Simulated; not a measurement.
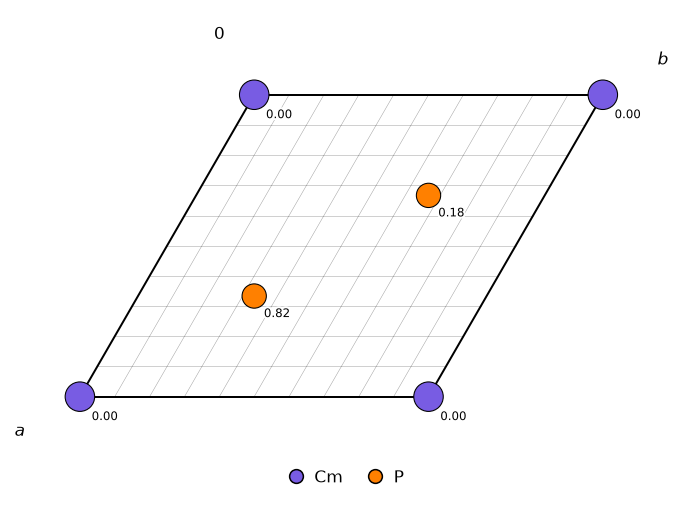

Plan of a unit cell projected along c (a down the page, b across); the numbers are heights as fractions of c, and atoms on the cell's edges are repeated. The grid marks tenths of a and b. Source: the geometry relaxed at fixed volume with the program, DFT PBE+U, scalar-relativistic, plane waves, PAW; the starting structure was generated, so it need not be a known form of this composition. Geometry calculated from the standardised cell; symmetry tolerance 0.002 Å.

a = 4.350 Å, b = 4.350 Å, c = 6.643 Å, α = 90.00°, β = 90.00°, γ = 120.00°.

What does the cell contain?

Answer. 1 Cm, 2 P: CmP2, Z = 1.

Which space group?

Answer. No. 164, P-3m1, primitive trigonal (hexagonal lattice).

Give the independent sites, coordinates to two places.

Answer.
```
atom  site  symmetry     x     y     z
  Cm    1a      -3m.  0.00  0.00  0.00
   P    2d       3m.  0.33  0.67  0.18
```

The PBE+U fixed-volume relaxation behind this (3 atoms in its input) took 11 s of wall time on 2 threads (processor not recorded). The program was a development build.
